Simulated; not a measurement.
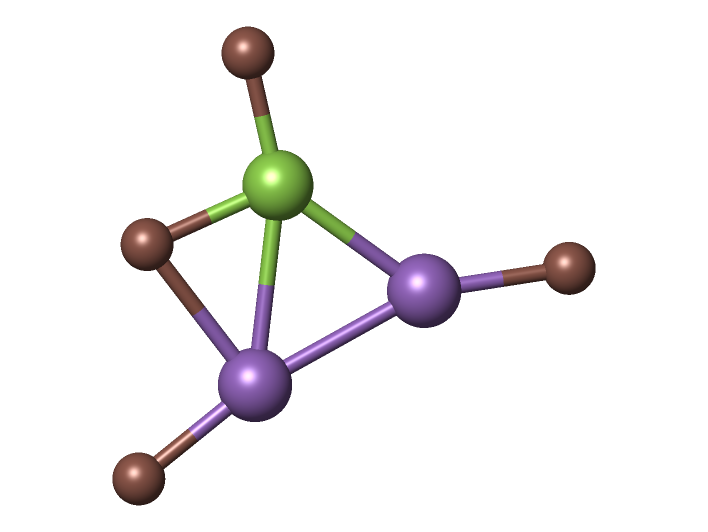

Ball-and-stick drawing of a structure. Every bond is drawn as one stick, whatever its order. Colours: boron purple, carbon green, hydrogen brown.

Computed geometry: PBE0-D4/def2-TZVP optimisation. No frequency run is at hand to confirm it as a minimum.

Count the atoms of each element.

Answer. CH₄B₂, 7 atoms: 1 carbon, 4 hydrogen and 2 boron.

How many bonds of each kind are drawn?

Answer. 3 B–H, 2 C–H, 2 C–B, 1 B–B. Sticks follow a distance rule.

How many sets of symmetry-equivalent atoms are there?

Answer. 7: 1 B, 1 B, 1 C, 1 H, 1 H, 1 H, 1 H.

What is the point group of this geometry?

Answer. Cs.

More results for the same structure follow; atom numbers are the same in all pictures, views and colours differ.

## Geometry

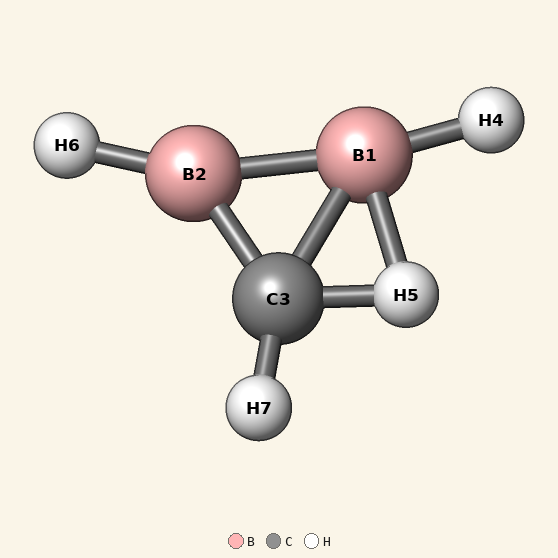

No frequency run is at hand to confirm it as a minimum.

Estimate the angles B1–B2–C3, B1–B2–H6, B1–C3–B2, B1–C3–H7, B2–B1–H4, B2–B1–H5, B2–C3–H5, B2–C3–H7, C3–B1–H4, C3–B1–H5, C3–B2–H6, H4–B1–H5.

```tsv
angle	degrees
B1–B2–C3	64.1
B1–B2–H6	159.7
B1–C3–B2	60.4
B1–C3–H7	160.5
B2–B1–H4	170.0
B2–B1–H5	99.6
B2–C3–H5	120.7
B2–C3–H7	139.1
C3–B1–H4	134.6
C3–B1–H5	44.1
C3–B2–H6	136.2
H4–B1–H5	90.5
```

## Dipole moment

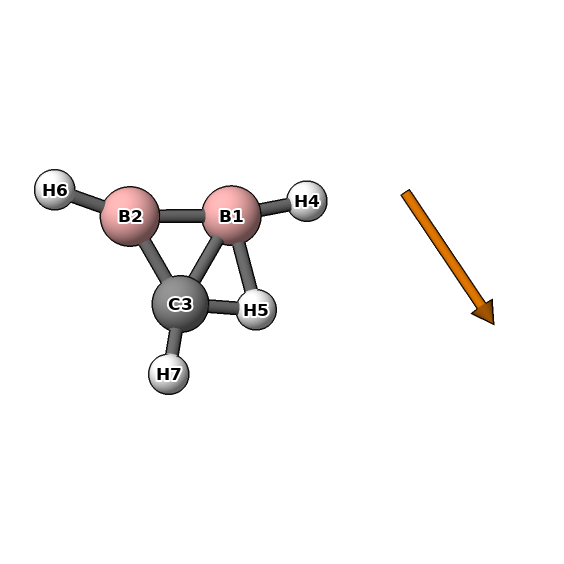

The arrow beside the molecule shows the direction of the dipole moment, from the negative to the positive end (its length means nothing). No frequency run is at hand to confirm it as a minimum. Level of theory: RKS PBE0-D4/def2-TZVP.

How large is the dipole moment?

Answer. 2.13 D; it points from the side of H6 to the side of H5, H7 (the outermost atoms at the two ends).

## Charges

The questions are on Mulliken charges. No frequency run is at hand to confirm it as a minimum. Properties computed with RKS PBE0-D4/def2-TZVP.

Which atom carries the highest charge (most positive or least negative)?

Answer. H5 (0.25 e).

And the lowest?

Answer. C3 (−0.26 e).

List the Mulliken charges.

| atom | value (e) |
| --- | --- |
| B1 | −0.17 |
| B2 | −0.13 |
| C3 | −0.26 |
| H4 | 0.08 |
| H5 | 0.25 |
| H6 | 0.05 |
| H7 | 0.17 |

## Electronic properties

No frequency run is at hand to confirm it as a minimum. Properties computed with RKS B3LYP-D4/def2-TZVPP.

Give the dispersion correction at this level.

Answer. −13.1 kJ/mol.

Mulliken values depend strongly on the basis set and can even reverse the polarity of a bond.

Wall time of the runs with 7 atoms in the input: B3LYP-D4/def2-TZVPP, 2.6 s; PBE0-D4/def2-TZVP, 16 s. They ran on 2 threads of Intel Xeon Platinum 8259CL. Launch command: `dft run in.yaml --threads 2 --pin off --events-out ev --progress --plain --max-ram 4352MiB`. This isn't a like-for-like benchmark. The hosts were shared, so the times are rough. The program was a development build.
